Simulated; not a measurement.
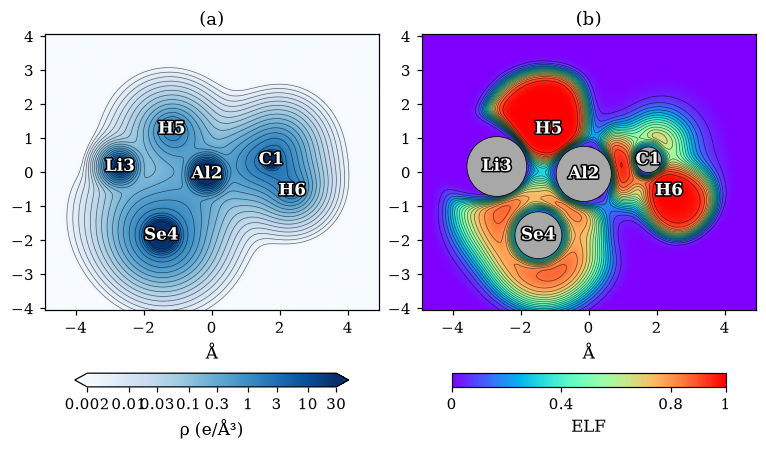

Figure. CH4AlLiSe. (a) electron density; (b) electron localisation function on the plane of atoms C1, Al2 and H5. Grey discs cover the atomic cores in the ELF map.

Geometry: PBE0-D3(BJ)/pcseg-1.

Theory: isolated molecule in a Gaussian basis; Kohn-Sham density functional theory, functional PBE0.

Input file:

```
crystal:
  periodic: [false, false, false]
  atoms:
    - {symbol: C, position_ang: [-0.397385, 1.709251, 1.022556]}
    - {symbol: Al, position_ang: [0.731271, 3.015956, 0.119676]}
    - {symbol: Li, position_ang: [2.323795, 4.972616, -0.348224]}
    - {symbol: Se, position_ang: [1.370358, 3.537511, -1.965255]}
    - {symbol: H, position_ang: [1.495279, 4.123376, 1.112103]}
    - {symbol: H, position_ang: [-0.862345, 1.018334, 0.308416]}
    - {symbol: H, position_ang: [0.185015, 1.116254, 1.741614]}
    - {symbol: H, position_ang: [-1.198313, 2.205647, 1.588213]}
basis:
  gaussian:
    orbitals: def2-TZVPD
hamiltonian:
  xc: pbe0
output: {forces: true, orbitals: {seedname: orbitals}}
```

Run with:

```sh
dft run input.yaml --threads 2 --pin off --max-ram 4350MiB --events-out events.jsonl --progress --plain --runs-dir runs
```

> Read the bonding off the picture.

Atoms in the plane: C, Al, Li, Se and H.
C–Al (1.95 Å): the density is about 0.72 e/Å³ at the midpoint; the ELF peaks at about 0.95 between the atoms: a polar covalent bond.
Al–Se (2.24 Å): the density is about 0.65 e/Å³ at the midpoint; the ELF peaks at about 0.80 in the valence shell of Se, 1.1 Å from its nucleus, and is about 0.80 at the midpoint.
Li–Se (2.36 Å): ρ is about 0.42 e/Å³ halfway; the ELF peaks at about 0.80 in the valence shell of Se, 1.2 Å from its nucleus, and falls to about 0.05 next to Li (a largely ionic contact).
C–H (1.10 Å): ρ is about 1.9 e/Å³ halfway; the ELF climbs to about 1 towards the hydrogen, as it does in any bond to H; an ordinary covalent bond to hydrogen.
Al–H (1.67 Å): ρ at the midpoint is about 0.45 e/Å³; the ELF climbs to about 1 towards the hydrogen.

The run behind this (8 atoms in its input) took 7.2 s of wall time on 2 threads of Arm Neoverse V1. The host was shared, and the program was a development build.
